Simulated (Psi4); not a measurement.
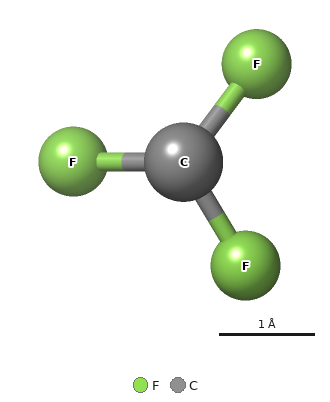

**Figure 1.** The structure as given in the input (ball-and-stick view, seen at a tilt).

Geometry relaxation, with input and output: CF₃

The run: geometry relaxation of CF₃, multiplicity 2, SMILES F[C](F)F. Method and program: BP86/3-21G, UKS (Psi4 1.11).

The atoms were displaced at random from an optimised geometry.

The input (run_ase.py)
```python
import numpy as np
from ase.calculators.psi4 import Psi4
from ase.io import read
from ase.optimize import BFGS

atoms = read('cf3.xyz')
calc = Psi4(atoms=atoms, method='bp86', basis='3-21G', memory='1600MB', num_threads=1, charge=0, multiplicity=2, label='calc', reference='uks')
atoms.calc = calc

opt = BFGS(atoms)
done = opt.run(fmax=0.01, steps=40)
print('converged:', done)
for s, p in zip(atoms.symbols, atoms.positions):
    print(f'{s:2s} {p[0]:12.6f} {p[1]:12.6f} {p[2]:12.6f}')
```

File cf3.xyz
```
4
CF3
F     -1.231901     0.048824     0.294559
C     -0.116741    -0.066039    -0.334250
F      0.660251    -1.051740     0.252860
F      0.590896     1.113291    -0.113310
```

Launched with:
```bash
python run_ase.py
```

What the program printed
```
gradient() will perform analytic gradient computation.

   => Loading Basis Set <=

    Name: 3-21G
    Role: ORBITAL
    Keyword: BASIS

         ---------------------------------------------------------
                                   SCF
                              UKS Reference
                        1 Threads,   1525 MiB Core
         ---------------------------------------------------------

  ==> Geometry <==

    Molecular point group: c1
    Full point group: C1

    Geometry (in Angstrom), charge = 0, multiplicity = 2:

       Center              X                  Y                   Z               Mass
    ------------   -----------------  -----------------  -----------------  -----------------
         F           -1.286383063365     0.013705925101     0.240706244710    18.998403162730
         C           -0.043586448718    -0.057929132866    -0.329697150855    12.000000000000
         F            0.681054593920    -1.103544146393     0.176635311353    18.998403162730
         F            0.632859066630     1.126428117213    -0.209094274627    18.998403162730

  Running in c1 symmetry.

  Rotational constants: A =      0.33500  B =      0.33494  C =      0.17318 [cm^-1]
  Rotational constants: A =  10043.03775  B =  10041.10938  C =   5191.81132 [MHz]
  Nuclear repulsion =  119.416846970573147

  Charge       = 0
  Multiplicity = 2
  Electrons    = 33
  Nalpha       = 17
  Nbeta        = 16

  ==> Algorithm <==

  SCF Algorithm Type is DF.
  DIIS enabled.
  MOM disabled.
  Fractional occupation disabled.
  Guess Type is SAD.
  Energy threshold   = 1.00e-08
  Density threshold  = 1.00e-08
  Integral threshold = 1.00e-12

  ==> Primary Basis <==

  Basis Set: 3-21G
    Blend: 3-21G
    Number of shells: 20
    Number of basis functions: 36
    Number of Cartesian functions: 36
    Spherical Harmonics?: false
    Max angular momentum: 1

  ==> DFT Potential <==

   => LibXC <=

    Version 7.1.2

   => Composite Functional: BP86 <=

    BP86 GGA Exchange-Correlation Functional

    Deriv               =              1
    GGA                 =           TRUE
    Meta                =          FALSE

    Exchange Hybrid     =          FALSE
    MP2 Hybrid          =          FALSE

   => Exchange Functionals <=

    1.0000     XC_GGA_X_B88

   => Correlation Functionals <=

    1.0000     XC_GGA_C_P86

   => LibXC Density Thresholds  <==

    XC_GGA_C_P86:  1.00E-15
    XC_GGA_X_B88:  1.00E-15

   => Molecular Quadrature <=

    Radial Scheme          =       TREUTLER
    Pruning Scheme         =           NONE
    Nuclear Scheme         =       TREUTLER

    Blocking Scheme        =         OCTREE
    BS radius alpha        =              1
    Pruning alpha          =              1
    Radial Points          =             75
    Spherical Points       =            302
    Total Points           =          86053
    Total Blocks           =            713
    Max Points             =            256
    Max Functions          =             35
    Weights Tolerance      =       1.00E-15

   => Loading Basis Set <=

    Name: (3-21G AUX)
    Role: JKFIT
    Keyword: DF_BASIS_SCF

  ==> Integral Setup <==

  DFHelper Memory: AOs need 0.005 GiB; user supplied 1.050 GiB.
  SCF_SUBTYPE=INCORE selected. In-core MEM_DF algorithm will be used.
  Using in-core AOs.

  ==> MemDFJK: Density-Fitted J/K Matrices <==

    J tasked:                   Yes
    K tasked:                    No
    wK tasked:                   No
    Memory [MiB]:              1074
    Algorithm:                 Core
    Schwarz Cutoff:           1E-12
    Mask sparsity (%):       4.1667
    Fitting Condition:        1E-10

   => Auxiliary Basis Set <=

  Basis Set: (3-21G AUX)
    Blend: DEF2-UNIVERSAL-JKFIT
    Number of shells: 100
    Number of basis functions: 368
    Number of Cartesian functions: 368
    Spherical Harmonics?: false
    Max angular momentum: 4

  Cached 100.0% of DFT collocation blocks in 0.068 [GiB].

  Minimum eigenvalue in the overlap matrix is 5.5109828757E-02.
  Reciprocal condition number of the overlap matrix is 1.9488150414E-02.
    Using symmetric orthogonalization.

  ==> Pre-Iterations <==

  SCF Guess: Superposition of Atomic Densities via on-the-fly atomic UHF (no occupation information).

   -------------------------
    Irrep   Nso     Nmo
   -------------------------
     A         36      36
   -------------------------
    Total      36      36
   -------------------------

  ==> Iterations <==

                           Total Energy        Delta E     RMS |[F,P]|

   @DF-UKS iter SAD:  -335.40429452797980   -3.35404e+02   0.00000e+00
   @DF-UKS iter   1:  -335.69308805335123   -2.88794e-01   8.29070e-03 DIIS/ADIIS
   @DF-UKS iter   2:  -335.64844532732144    4.46427e-02   1.33369e-02 DIIS/ADIIS
   @DF-UKS iter   3:  -335.71836604896498   -6.99207e-02   1.42400e-03 DIIS/ADIIS
   @DF-UKS iter   4:  -335.71962603072120   -1.25998e-03   1.98714e-04 DIIS/ADIIS
   @DF-UKS iter   5:  -335.71965397244213   -2.79417e-05   2.12408e-05 DIIS
   @DF-UKS iter   6:  -335.71965438558061   -4.13138e-07   5.47389e-06 DIIS
   @DF-UKS iter   7:  -335.71965442122143   -3.56408e-08   8.27012e-06 DIIS
   @DF-UKS iter   8:  -335.71965444993111   -2.87097e-08   4.52542e-07 DIIS
   @DF-UKS iter   9:  -335.71965445006566   -1.34548e-10   2.45239e-08 DIIS
   @DF-UKS iter  10:  -335.71965445006651   -8.52651e-13   1.99695e-09 DIIS
  Energy and wave function converged.

  ==> Post-Iterations <==

   Electrons on quadrature grid:
      Nalpha   =   17.0000034649 ; deviation = 3.465e-06
      Nbeta    =   16.0000033482 ; deviation = 3.348e-06
      Ntotal   =   33.0000068131 ; deviation = 6.813e-06

   @Spin Contamination Metric:   8.522548340E-04
   @S^2 Expected:                7.500000000E-01
   @S^2 Observed:                7.508522548E-01
   @S   Expected:                5.000000000E-01
   @S   Observed:                5.000000000E-01

    Orbital Energies [Eh]
    ---------------------

    Alpha Occupied:

       1A    -24.219563     2A    -24.218606     3A    -24.218581
       4A    -10.092321     5A     -1.207510     6A     -1.131809
       7A     -1.131761     8A     -0.614353     9A     -0.519088
      10A     -0.519068    11A     -0.480909    12A     -0.389203
      13A     -0.389196    14A     -0.368002    15A     -0.367975
      16A     -0.345973    17A     -0.206862

    Alpha Virtual:

      18A      0.076920    19A      0.115921    20A      0.116004
      21A      0.599067    22A      0.599078    23A      0.599177
      24A      0.952862    25A      1.642360    26A      1.642407
      27A      1.810566    28A      1.842576    29A      1.842631
      30A      1.855570    31A      1.890304    32A      1.922973
      33A      1.923023    34A      3.311025    35A      3.311142
      36A      3.788174

    Beta Occupied:

       1A    -24.216075     2A    -24.215119     3A    -24.215093
       4A    -10.079932     5A     -1.199387     6A     -1.124337
       7A     -1.124290     8A     -0.601119     9A     -0.509326
      10A     -0.509307    11A     -0.450577    12A     -0.383087
      13A     -0.383078    14A     -0.360449    15A     -0.360419
      16A     -0.342905

    Beta Virtual:

      17A     -0.131752    18A      0.088703    19A      0.142456
      20A      0.142538    21A      0.614292    22A      0.614303
      23A      0.649079    24A      0.985205    25A      1.649241
      26A      1.649288    27A      1.812695    28A      1.851434
      29A      1.851490    30A      1.865554    31A      1.900620
      32A      1.926637    33A      1.926685    34A      3.321721
      35A      3.321837    36A      3.796828

    Final Occupation by Irrep:
              A
    DOCC [    16 ]
    SOCC [     1 ]
    NA   [    17 ]
    NB   [    16 ]

  @DF-UKS Final Energy:  -335.71965445006651

   => Energetics <=

    Nuclear Repulsion Energy =            119.4168469705731468
    One-Electron Energy =                -703.5951392915554834
    Two-Electron Energy =                 285.0636981512056423
    DFT Exchange-Correlation Energy =     -36.6050602802898197
    Empirical Dispersion Energy =           0.0000000000000000
    VV10 Nonlocal Energy =                  0.0000000000000000
    Total Energy =                       -335.7196544500665141

  UHF NO Occupations:
  HONO-2 :   15  A 1.9999146
  HONO-1 :   16  A 1.9997946
  HONO-0 :   17  A 1.0000000
  LUNO+0 :   18  A 0.0002054
  LUNO+1 :   19  A 0.0000854
  LUNO+2 :   20  A 0.0000854
  LUNO+3 :   21  A 0.0000221

Computation Completed

Properties will be evaluated at   0.000000,   0.000000,   0.000000 [a0]

Properties computed using the SCF density matrix

 Multipole Moments:

 ------------------------------------------------------------------------------------
     Multipole            Electronic (a.u.)      Nuclear  (a.u.)        Total (a.u.)
 ------------------------------------------------------------------------------------

 L = 1.  Multiply by 2.5417464519 to convert [e a0] to [Debye]
 Dipole X            :          0.0251452           -0.0259711           -0.0008259
 Dipole Y            :          0.0332236           -0.0345172           -0.0012937
 Dipole Z            :          0.1887576           -0.1964510           -0.0076934
 Magnitude           :                                                    0.0078450

 ------------------------------------------------------------------------------------

	total time  =          3 seconds =       0.05 minutes

         ------------------------------------------------------------
                                   SCF GRAD
         ------------------------------------------------------------

  ==> Geometry <==

    Molecular point group: c1
    Full point group: C1

    Geometry (in Angstrom), charge = 0, multiplicity = 2:

       Center              X                  Y                   Z               Mass
    ------------   -----------------  -----------------  -----------------  -----------------
         F           -1.286383063365     0.013705925101     0.240706244710    18.998403162730
         C           -0.043586448718    -0.057929132866    -0.329697150855    12.000000000000
         F            0.681054593920    -1.103544146393     0.176635311353    18.998403162730
         F            0.632859066630     1.126428117213    -0.209094274627    18.998403162730

  Nuclear repulsion =  119.416846970573147

  ==> Basis Set <==

  Basis Set: 3-21G
    Blend: 3-21G
    Number of shells: 20
    Number of basis functions: 36
    Number of Cartesian functions: 36
    Spherical Harmonics?: false
    Max angular momentum: 1

  ==> DFJKGrad: Density-Fitted SCF Gradients <==

    Gradient:                    1
    J tasked:                  Yes
    K tasked:                   No
    wK tasked:                  No
    Integrals threads:           1
    Memory [MiB]:             1144
    Schwarz Cutoff:          1E-12
    Fitting Condition:       1E-10

   => Auxiliary Basis Set <=

  Basis Set: (3-21G AUX)
    Blend: DEF2-UNIVERSAL-JKFIT
    Number of shells: 100
    Number of basis functions: 368
    Number of Cartesian functions: 368
    Spherical Harmonics?: false
    Max angular momentum: 4

  ==> DFT Potential <==

   => LibXC <=

    Version 7.1.2

   => Composite Functional: BP86 <=

    BP86 GGA Exchange-Correlation Functional

    Deriv               =              1
    GGA                 =           TRUE
    Meta                =          FALSE

    Exchange Hybrid     =          FALSE
    MP2 Hybrid          =          FALSE

   => Exchange Functionals <=

    1.0000     XC_GGA_X_B88

   => Correlation Functionals <=

    1.0000     XC_GGA_C_P86

   => LibXC Density Thresholds  <==

    XC_GGA_C_P86:  1.00E-15
    XC_GGA_X_B88:  1.00E-15

   => Molecular Quadrature <=

    Radial Scheme          =       TREUTLER
    Pruning Scheme         =           NONE
    Nuclear Scheme         =       TREUTLER

    Blocking Scheme        =         OCTREE
    BS radius alpha        =              1
    Pruning alpha          =              1
    Radial Points          =             75
    Spherical Points       =            302
    Total Points           =          86053
    Total Blocks           =            713
    Max Points             =            256
    Max Functions          =             35
    Weights Tolerance      =       1.00E-15

  -Total Gradient:
     Atom            X                  Y                   Z
    ------   -----------------  -----------------  -----------------
       1       -0.000144710622     0.000022647942     0.000061240262
       2        0.000059264453     0.000008891897    -0.000009977104
       3       -0.000048761824    -0.000029180430    -0.000034252324
       4       -0.000005272611     0.000111317250     0.000066814885

	total time  =          0 seconds =       0.00 minutes
```

Standard output
```
Step     Time          Energy          fmax
BFGS:    0 00:57:48    -9135.086748        4.156825
BFGS:    1 00:57:50    -9135.312382        1.726616
BFGS:    2 00:57:53    -9135.366569        1.011640
BFGS:    3 00:57:56    -9135.396300        0.084475
BFGS:    4 00:57:59    -9135.396588        0.051217
BFGS:    5 00:58:02    -9135.396847        0.039027
BFGS:    6 00:58:05    -9135.397016        0.027930
BFGS:    7 00:58:08    -9135.397113        0.008164
converged: True
F     -1.306786     0.030380     0.296043
C     -0.063989    -0.041255    -0.274360
F      0.660652    -1.086870     0.231972
F      0.612456     1.143103    -0.153757
```

Trajectory as extended XYZ (Å, eV, eV/Å), 8 frames, from step=0 to step=7
```
4
Properties=species:S:1:pos:R:3:forces:R:3 step=0 energy=-9135.08682
F    -1.2319    0.0488    0.2946   -3.9777  -0.1178   1.2012
C    -0.1167   -0.0660   -0.3342    4.0659   0.5286   0.4872
F     0.6603   -1.0517    0.2529   -0.1648  -0.6257  -0.6714
F     0.5909    1.1133   -0.1133    0.0750   0.2204  -1.0144
4
Properties=species:S:1:pos:R:3:forces:R:3 step=1 energy=-9135.31246
F    -1.2828    0.0479    0.3124    0.0036  -0.3239  -0.6603
C    -0.0528   -0.0577   -0.3266   -0.7481   0.4263   1.4966
F     0.6638   -1.0599    0.2440    0.2738  -0.7355  -0.2540
F     0.5979    1.1172   -0.1271    0.4700   0.6304  -0.5818
4
Properties=species:S:1:pos:R:3:forces:R:3 step=2 energy=-9135.36664
F    -1.2904    0.0439    0.3078    0.0083  -0.2152  -0.3805
C    -0.0558   -0.0502   -0.3030   -0.4405   0.1799   0.8928
F     0.6670   -1.0705    0.2414    0.1146  -0.3916  -0.1681
F     0.6042    1.1269   -0.1348    0.3208   0.4295  -0.3468
4
Properties=species:S:1:pos:R:3:forces:R:3 step=3 energy=-9135.39637
F    -1.3013    0.0370    0.3013   -0.0413  -0.0618   0.0285
C    -0.0601   -0.0420   -0.2682    0.0611   0.0566  -0.0140
F     0.6699   -1.0847    0.2371   -0.0544  -0.0103   0.0136
F     0.6149    1.1429   -0.1461    0.0279   0.0205  -0.0253
4
Properties=species:S:1:pos:R:3:forces:R:3 step=4 energy=-9135.39666
F    -1.3021    0.0360    0.3015    0.0034  -0.0451   0.0146
C    -0.0592   -0.0409   -0.2675    0.0128   0.0197  -0.0186
F     0.6694   -1.0852    0.2372   -0.0484   0.0095   0.0138
F     0.6157    1.1436   -0.1468    0.0274   0.0242  -0.0081
4
Properties=species:S:1:pos:R:3:forces:R:3 step=5 energy=-9135.39692
F    -1.3023    0.0343    0.3019    0.0329  -0.0210  -0.0018
C    -0.0585   -0.0398   -0.2675   -0.0204   0.0036  -0.0115
F     0.6679   -1.0852    0.2375   -0.0276   0.0165   0.0103
F     0.6169    1.1447   -0.1474    0.0154   0.0112   0.0024
4
Properties=species:S:1:pos:R:3:forces:R:3 step=6 energy=-9135.39709
F    -1.3019    0.0331    0.3021    0.0266  -0.0037  -0.0076
C    -0.0584   -0.0392   -0.2679   -0.0180  -0.0014  -0.0024
F     0.6666   -1.0849    0.2378   -0.0076   0.0120   0.0043
F     0.6176    1.1453   -0.1477    0.0055   0.0008   0.0026
4
Properties=species:S:1:pos:R:3:forces:R:3 step=7 energy=-9135.39719
F    -1.3014    0.0326    0.3021    0.0074  -0.0012  -0.0032
C    -0.0586   -0.0390   -0.2683   -0.0031  -0.0005   0.0005
F     0.6661   -1.0846    0.2380    0.0025   0.0015   0.0018
F     0.6179    1.1453   -0.1477    0.0003  -0.0057  -0.0034
```

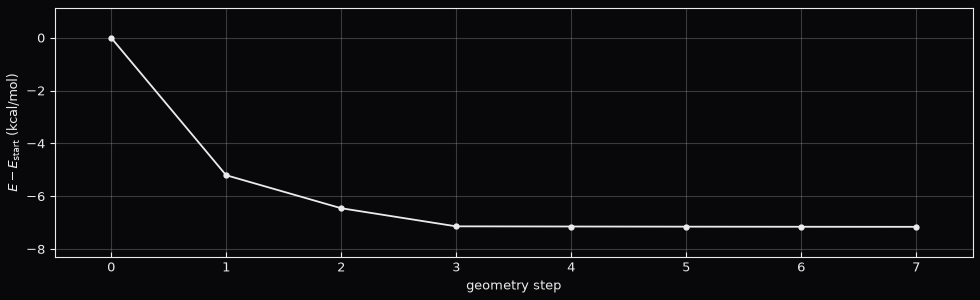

**Figure 2.** Progress of the relaxation, step by step (steps are counted from 0).

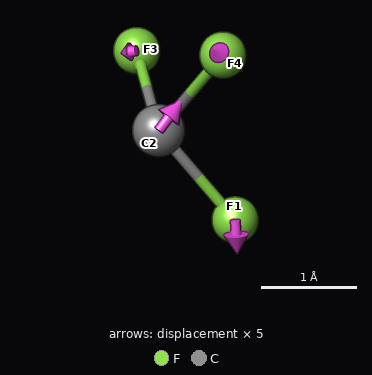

**Figure 3.** The starting structure with the displacements as pink arrows, magnified 5 times (ball-and-stick view, seen at a tilt). The two geometries are laid on each other by the best rigid fit. C2 moves most after the best rigid fit: 0.084 Å. Largest moves by element: C 0.084 Å, F 0.078 Å. Among the contacts that change: F1–C2 1.285 → 1.369 Å, C2–F3 1.386 → 1.369 Å. Among the angles that change: F3–C2–F4 104.5° → 111.5°, F1–C2–F4 106.7° → 111.5°. The energy falls by 7.16 kcal/mol in 7 geometry steps. Largest force component: 4.1 eV/Å at the start, 0.0074 eV/Å at the end. (Atoms are counted from 1 in the order of the input.)

Results in brief

```json
{"quantity": "outcome", "value": "converged"}
{"quantity": "total energy", "value": "−335.719654 hartree"}
{"quantity": "basis functions", "value": "36"}
{"quantity": "⟨S²⟩", "value": "0.751"}
{"quantity": "dipole moment", "value": "0.02 D"}
{"quantity": "hardware", "value": "1 thread of Intel Xeon (Sapphire Rapids), 32 GiB of memory available, shared host"}
{"quantity": "wall time", "value": "26 s"}
{"quantity": "peak memory", "value": "0.36 GiB"}
```
